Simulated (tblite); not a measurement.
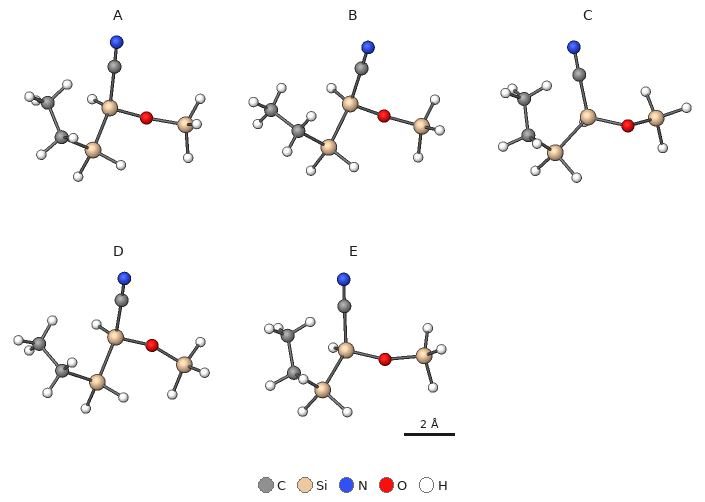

5 geometries from one relaxation of C3H11NOSi3, in shuffled order. The picture is a ball-and-stick view, seen at a tilt.

Theory: tblite, GFN2-xTB geometry optimisation, gas phase. 

Question: Order the frames from highest to lowest energy.

Answer: C, E, A, D, B. They are steps 0, 45, 113, 143, 227, at +25.2 kcal/mol, +2.19 kcal/mol, +1.82 kcal/mol, +0.56 kcal/mol relative to the last. After 227 geometry steps the energy has fallen by 25.2 kcal/mol. The largest moves after the best rigid fit, 1.73 Å, are those of N and H atoms. By element the largest moves are H 1.73 Å, N 1.71 Å, O 1.30 Å, C 1.05 Å, Si 0.54 Å. Near-neighbour distances that change, for instance: Si–Si 2.864 → 3.221 Å, Si–Si 2.207 → 2.311 Å, O–Si 1.714 → 1.622 Å, C–Si 1.787 → 1.879 Å. Bond angles that change, for instance: Si–O–Si 113.3° → 166.7°, Si–Si–H 107.7° → 122.0°, Si–Si–H 107.2° → 114.2°. Among other motions, groups turn about Si–Si by about 50°, C–Si by about 45°.

Cost: the GFN2-xTB geometry optimisation behind this (19 atoms in its input) needed 4.1 s of wall time on one thread of Arm Neoverse N1, with a peak memory of 0.18 GiB. The host was shared with other jobs, which can slow a run.
